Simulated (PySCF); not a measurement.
**Run report: CH₈NPSi₂, geometry relaxation**

The run: geometry relaxation of CH₈NPSi₂, multiplicity 3, SMILES [SiH3]N[C]P[SiH3]. Method and program: PBE0-D3(BJ)/def2-SVP geometry optimisation, gas phase (PySCF 2.14.0).

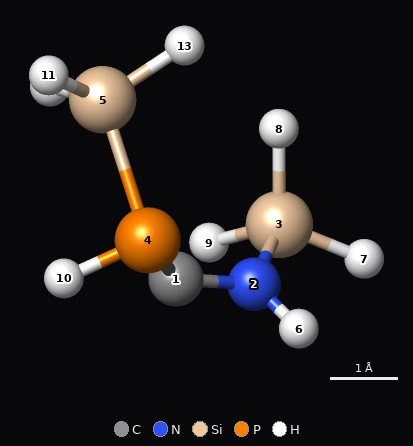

The starting structure (ball-and-stick view, seen at a tilt; atoms are numbered from 1 in the order of the input).

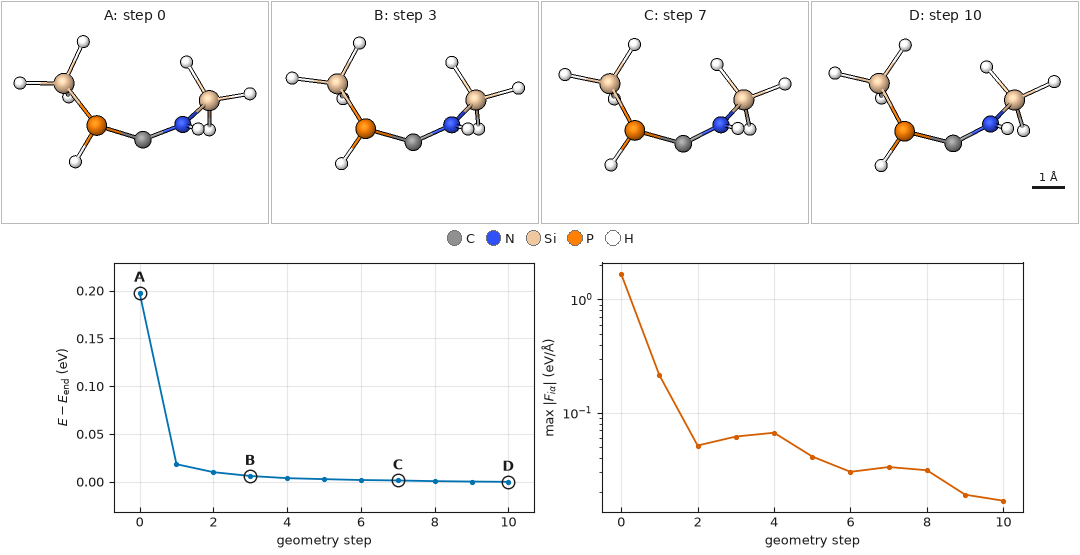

Frames of the relaxation (ball-and-stick view, seen at a tilt) above the curves, on which the letters mark them (steps are counted from 0).

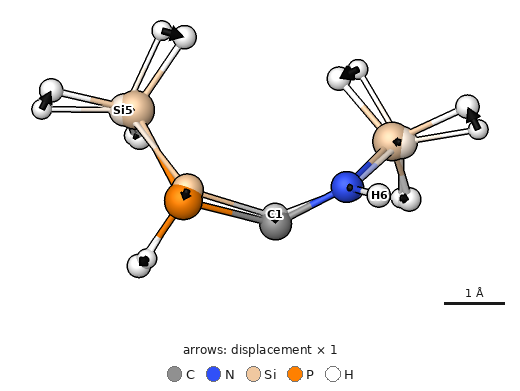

Start (faint) and end (solid) with the displacements as black arrows, at true length (ball-and-stick view, seen at a tilt). The two geometries are laid on each other by the best rigid fit. H7 moves most after the best rigid fit: 0.43 Å. By element the largest moves are H 0.43 Å, P 0.20 Å, Si 0.17 Å, C 0.12 Å, N 0.09 Å. Among the contacts that change: C1–P4 1.721 → 1.784 Å, Si3–H7 1.430 → 1.493 Å, Si5–H11 1.451 → 1.497 Å, P4–H10 1.390 → 1.426 Å. Among the angles that change: C1–P4–Si5 106.3° → 100.3°, N2–C1–P4 133.6° → 129.8°, H7–Si3–H8 114.6° → 110.9°. Over 10 geometry steps the energy falls by 0.198 eV. The largest force component goes from 1.7 to 0.017 eV/Å. (Atoms are counted from 1 in the order of the input.)

The input and output of the run follow.

Input:
```
{"job": {"xc": "PBE0", "basis": "def2-SVP", "d3": "d3bj", "grid": 2, "kind": "geom", "shake": 0.01}, "charge": 0, "multiplicity": 3}
C     -0.113944    -1.172882     0.434269
N     -1.430480    -0.914388     0.162875
Si    -2.265235     0.569976     0.572262
P      1.278211    -1.399923    -0.550911
Si     2.291704     0.599733    -0.683108
H     -1.959615    -1.660134    -0.258455
H     -3.613185     0.295037     0.182536
H     -1.625279     1.686336    -0.165046
H     -2.116925     0.804925     2.040573
H      2.078578    -1.923257     0.457680
H      3.674485     0.377633    -1.061398
H      2.259935     1.354465     0.593504
H      1.551960     1.365107    -1.717377
```

The first line tells a small driver script what to run in PySCF; the rest is the geometry in Å.

Launch command:
```bash
OMP_NUM_THREADS=1 python <driver script> task.json out
```

What the program printed:
```
step   0  E = -1017.05190673  max force = 0.032650
step   1  E = -1017.05849997  max force = 0.004178
step   2  E = -1017.05880600  max force = 0.001001
step   3  E = -1017.05895299  max force = 0.001202
step   4  E = -1017.05903696  max force = 0.001300
step   5  E = -1017.05907445  max force = 0.000800
step   6  E = -1017.05910807  max force = 0.000587
step   7  E = -1017.05912513  max force = 0.000647
step   8  E = -1017.05915143  max force = 0.000607
step   9  E = -1017.05916724  max force = 0.000370
step  10  E = -1017.05917782  max force = 0.000328
optimisation converged
```

Trajectory as extended XYZ (Å, eV, eV/Å), 11 frames, from step=0 to step=10:
```
13
Properties=species:S:1:pos:R:3:forces:R:3 step=0 energy=-27675.39204
C    -0.1139   -1.1729    0.4343   -1.6789   0.5238   0.6592
N    -1.4305   -0.9144    0.1629    0.9306   0.0274   0.1577
Si   -2.2652    0.5700    0.5723    1.4094  -0.1325   0.5717
P     1.2782   -1.3999   -0.5509    0.3780  -0.5115  -1.1458
Si    2.2917    0.5997   -0.6831   -0.6987   0.2764   0.2976
H    -1.9596   -1.6601   -0.2585   -0.3208  -0.4843  -0.2875
H    -3.6132    0.2950    0.1825   -1.2566   0.0089  -0.3195
H    -1.6253    1.6863   -0.1651   -0.0985   0.2804  -0.0819
H    -2.1169    0.8049    2.0406   -0.1512   0.1492  -0.0292
H     2.0786   -1.9233    0.4577    0.6796  -0.3122   0.4746
H     3.6745    0.3776   -1.0614    0.8205  -0.0986  -0.3347
H     2.2599    1.3545    0.5935   -0.0176   0.1297   0.1878
H     1.5520    1.3651   -1.7174    0.0042   0.1432  -0.1502
13
Properties=species:S:1:pos:R:3:forces:R:3 step=1 energy=-27675.57145
C    -0.1410   -1.1876    0.4713    0.0838  -0.0841   0.1240
N    -1.4293   -0.9415    0.1378   -0.2148   0.0503  -0.0594
Si   -2.2452    0.5556    0.5720    0.0187   0.1306  -0.0571
P     1.2885   -1.4856   -0.5394    0.1296  -0.1255   0.0404
Si    2.2076    0.5916   -0.6609    0.0858   0.0329  -0.0344
H    -1.9754   -1.6994   -0.2808    0.0667   0.0399   0.0516
H    -3.6610    0.3771    0.1589   -0.1211  -0.0368  -0.0291
H    -1.6601    1.7229   -0.1601    0.0420  -0.0597   0.0428
H    -2.1710    0.8287    2.0369    0.0392  -0.0409   0.0003
H     2.1680   -1.9783    0.4833   -0.1067   0.1178  -0.1273
H     3.6262    0.4391   -1.1117    0.0258   0.0292   0.0178
H     2.1666    1.3232    0.6423   -0.0008  -0.0147  -0.0134
H     1.4711    1.3821   -1.6942   -0.0480  -0.0391   0.0437
13
Properties=species:S:1:pos:R:3:forces:R:3 step=2 energy=-27675.57977
C    -0.1409   -1.2046    0.4820   -0.0419  -0.0275   0.0515
N    -1.4284   -0.9435    0.1413   -0.0215   0.0135  -0.0314
Si   -2.2328    0.5629    0.5637   -0.0111   0.0447  -0.0190
P     1.2906   -1.4980   -0.5331    0.0411  -0.0395  -0.0406
Si    2.1934    0.5881   -0.6597    0.0339   0.0150  -0.0323
H    -1.9748   -1.6960   -0.2820    0.0225  -0.0141   0.0214
H    -3.6523    0.4043    0.1321    0.0008  -0.0086   0.0002
H    -1.6062    1.7151   -0.1517    0.0192  -0.0045   0.0123
H    -2.1615    0.8182    2.0316    0.0001  -0.0045   0.0047
H     2.1755   -1.9629    0.4856   -0.0187   0.0170   0.0060
H     3.6126    0.4683   -1.1217   -0.0017   0.0161   0.0083
H     2.1491    1.3148    0.6448    0.0049  -0.0053   0.0067
H     1.4207    1.3610   -1.6775   -0.0276  -0.0022   0.0122
13
Properties=species:S:1:pos:R:3:forces:R:3 step=3 energy=-27675.58377
C    -0.1443   -1.2391    0.4942   -0.0618  -0.0243  -0.0148
N    -1.4249   -0.9587    0.1387    0.0590   0.0384   0.0054
Si   -2.1891    0.5724    0.5501   -0.0262  -0.0207   0.0024
P     1.2937   -1.5197   -0.5210    0.0131   0.0087  -0.0558
Si    2.1496    0.5888   -0.6553   -0.0152   0.0011  -0.0070
H    -1.9780   -1.7021   -0.2898   -0.0092  -0.0287   0.0107
H    -3.6071    0.4597    0.0927    0.0357   0.0139   0.0088
H    -1.5013    1.7006   -0.1448    0.0033   0.0116  -0.0041
H    -2.1309    0.8139    2.0211   -0.0181   0.0102  -0.0009
H     2.1837   -1.9542    0.5017    0.0248  -0.0225   0.0565
H     3.5671    0.5221   -1.1322   -0.0102   0.0052  -0.0085
H     2.0973    1.3069    0.6537    0.0076  -0.0016   0.0093
H     1.3290    1.3373   -1.6536   -0.0027   0.0089  -0.0019
13
Properties=species:S:1:pos:R:3:forces:R:3 step=4 energy=-27675.58606
C    -0.1419   -1.2800    0.5057   -0.0389   0.0071  -0.0371
N    -1.4134   -0.9701    0.1413    0.0668   0.0169   0.0068
Si   -2.1443    0.5830    0.5360    0.0007  -0.0445   0.0168
P     1.3021   -1.5448   -0.5110    0.0091   0.0260  -0.0323
Si    2.0999    0.5887   -0.6494   -0.0360  -0.0121   0.0220
H    -1.9754   -1.7038   -0.2917   -0.0386  -0.0177   0.0052
H    -3.5530    0.5152    0.0436    0.0352   0.0117   0.0044
H    -1.3986    1.6872   -0.1371   -0.0091   0.0143  -0.0084
H    -2.1161    0.8209    2.0085   -0.0217   0.0121  -0.0002
H     2.1987   -1.9556    0.5161    0.0207  -0.0195   0.0477
H     3.5090    0.5791   -1.1535   -0.0090  -0.0034  -0.0200
H     2.0496    1.2926    0.6677    0.0080   0.0004   0.0042
H     1.2283    1.3154   -1.6204    0.0128   0.0088  -0.0091
13
Properties=species:S:1:pos:R:3:forces:R:3 step=5 energy=-27675.58708
C    -0.1410   -1.2948    0.5067   -0.0124   0.0046  -0.0320
N    -1.4082   -0.9734    0.1389    0.0412   0.0082  -0.0052
Si   -2.1274    0.5850    0.5340    0.0052  -0.0254   0.0142
P     1.3091   -1.5540   -0.5046    0.0101   0.0159  -0.0012
Si    2.0816    0.5882   -0.6486   -0.0215  -0.0094   0.0215
H    -1.9768   -1.7020   -0.2956   -0.0256  -0.0032   0.0137
H    -3.5286    0.5353    0.0223    0.0092   0.0059  -0.0031
H    -1.3633    1.6856   -0.1248   -0.0051   0.0044  -0.0029
H    -2.1205    0.8192    2.0074   -0.0125   0.0033  -0.0001
H     2.2043   -1.9538    0.5304    0.0012  -0.0039   0.0168
H     3.4852    0.5960   -1.1678   -0.0044  -0.0046  -0.0155
H     2.0362    1.2908    0.6696    0.0061   0.0000  -0.0003
H     1.1944    1.3058   -1.6123    0.0086   0.0042  -0.0060
13
Properties=species:S:1:pos:R:3:forces:R:3 step=6 energy=-27675.58800
C    -0.1391   -1.3004    0.5050    0.0214   0.0044  -0.0084
N    -1.4024   -0.9704    0.1345   -0.0045  -0.0058  -0.0302
Si   -2.1246    0.5842    0.5379    0.0088   0.0085   0.0068
P     1.3188   -1.5591   -0.4959    0.0014  -0.0020   0.0284
Si    2.0771    0.5859   -0.6526    0.0033   0.0001   0.0057
H    -1.9766   -1.6953   -0.3002   -0.0046   0.0051   0.0203
H    -3.5152    0.5436    0.0010   -0.0154  -0.0036  -0.0091
H    -1.3518    1.6927   -0.0976    0.0049  -0.0069   0.0056
H    -2.1486    0.8067    2.0131   -0.0004  -0.0057   0.0016
H     2.2076   -1.9479    0.5513   -0.0166   0.0109  -0.0171
H     3.4734    0.5962   -1.1911    0.0019  -0.0027  -0.0034
H     2.0450    1.2941    0.6631    0.0031  -0.0001  -0.0034
H     1.1813    1.2976   -1.6129   -0.0032  -0.0021   0.0032
13
Properties=species:S:1:pos:R:3:forces:R:3 step=7 energy=-27675.58846
C    -0.1395   -1.3014    0.5047    0.0274  -0.0006  -0.0001
N    -1.4004   -0.9690    0.1290   -0.0162  -0.0005  -0.0333
Si   -2.1230    0.5831    0.5401   -0.0022   0.0169   0.0017
P     1.3241   -1.5610   -0.4870   -0.0077  -0.0071   0.0262
Si    2.0754    0.5849   -0.6563    0.0116   0.0041  -0.0059
H    -1.9781   -1.6928   -0.3033    0.0079   0.0010   0.0199
H    -3.5065    0.5516   -0.0158   -0.0151  -0.0034  -0.0065
H    -1.3390    1.6951   -0.0751    0.0076  -0.0090   0.0078
H    -2.1677    0.7922    2.0170    0.0020  -0.0061   0.0015
H     2.2079   -1.9393    0.5680   -0.0128   0.0086  -0.0183
H     3.4660    0.5949   -1.2097    0.0028  -0.0014   0.0031
H     2.0549    1.2987    0.6565    0.0016   0.0004  -0.0023
H     1.1708    1.2910   -1.6125   -0.0066  -0.0030   0.0061
13
Properties=species:S:1:pos:R:3:forces:R:3 step=8 energy=-27675.58918
C    -0.1394   -1.2957    0.5063    0.0276   0.0041   0.0159
N    -1.3968   -0.9628    0.1196   -0.0266   0.0062  -0.0312
Si   -2.1293    0.5809    0.5450   -0.0098   0.0154  -0.0031
P     1.3321   -1.5618   -0.4702   -0.0174  -0.0105   0.0083
Si    2.0806    0.5821   -0.6659    0.0145   0.0070  -0.0174
H    -1.9764   -1.6892   -0.3054    0.0141  -0.0095   0.0112
H    -3.4983    0.5618   -0.0482   -0.0040  -0.0022   0.0002
H    -1.3262    1.7013   -0.0274    0.0085  -0.0064   0.0073
H    -2.2150    0.7613    2.0240    0.0009  -0.0029   0.0010
H     2.2079   -1.9233    0.5963   -0.0016  -0.0001  -0.0091
H     3.4595    0.5849   -1.2482    0.0020   0.0014   0.0098
H     2.0877    1.3074    0.6406   -0.0005   0.0002  -0.0004
H     1.1587    1.2809   -1.6110   -0.0077  -0.0027   0.0075
13
Properties=species:S:1:pos:R:3:forces:R:3 step=9 energy=-27675.58961
C    -0.1391   -1.2867    0.5099    0.0150   0.0079   0.0172
N    -1.3948   -0.9576    0.1129   -0.0190   0.0103  -0.0178
Si   -2.1361    0.5794    0.5477   -0.0102   0.0032  -0.0047
P     1.3356   -1.5613   -0.4576   -0.0142  -0.0091  -0.0084
Si    2.0861    0.5801   -0.6741    0.0081   0.0039  -0.0147
H    -1.9728   -1.6896   -0.3044    0.0120  -0.0116   0.0051
H    -3.4933    0.5702   -0.0733    0.0039   0.0013   0.0039
H    -1.3168    1.7044    0.0095    0.0055  -0.0021   0.0039
H    -2.2530    0.7379    2.0274   -0.0024   0.0004   0.0004
H     2.2078   -1.9127    0.6142    0.0060  -0.0062   0.0011
H     3.4562    0.5766   -1.2770    0.0013   0.0030   0.0084
H     2.1153    1.3127    0.6279   -0.0016   0.0001   0.0019
H     1.1498    1.2746   -1.6077   -0.0044  -0.0010   0.0036
13
Properties=species:S:1:pos:R:3:forces:R:3 step=10 energy=-27675.58989
C    -0.1370   -1.2751    0.5149    0.0012   0.0137   0.0122
N    -1.3927   -0.9522    0.1109   -0.0070   0.0051  -0.0036
Si   -2.1449    0.5788    0.5492   -0.0015  -0.0070  -0.0021
P     1.3360   -1.5602   -0.4511   -0.0034  -0.0054  -0.0168
Si    2.0931    0.5780   -0.6807   -0.0005  -0.0004  -0.0031
H    -1.9665   -1.6919   -0.2982    0.0020  -0.0077   0.0003
H    -3.4925    0.5737   -0.0925    0.0068   0.0026   0.0034
H    -1.3151    1.7072    0.0355    0.0014   0.0016   0.0005
H    -2.2863    0.7237    2.0284   -0.0050   0.0021  -0.0002
H     2.2086   -1.9096    0.6208    0.0073  -0.0069   0.0059
H     3.4568    0.5694   -1.2975    0.0002   0.0033   0.0030
H     2.1393    1.3133    0.6193   -0.0020  -0.0008   0.0019
H     1.1462    1.2728   -1.6035    0.0004  -0.0002  -0.0013
```

Results in brief:

| quantity | value |
| --- | --- |
| outcome | converged |
| total energy | −1017.059178 hartree |
| ⟨S²⟩ | 2.010 |
| dipole moment | 1.24 D |
| point group | C1 |
| hardware | 1 CPU thread, shared host |
| wall time | 2.4 min |
| peak memory | 0.63 GiB |

Hardware used: one thread of Arm Neoverse V1. The machine was shared with other jobs.
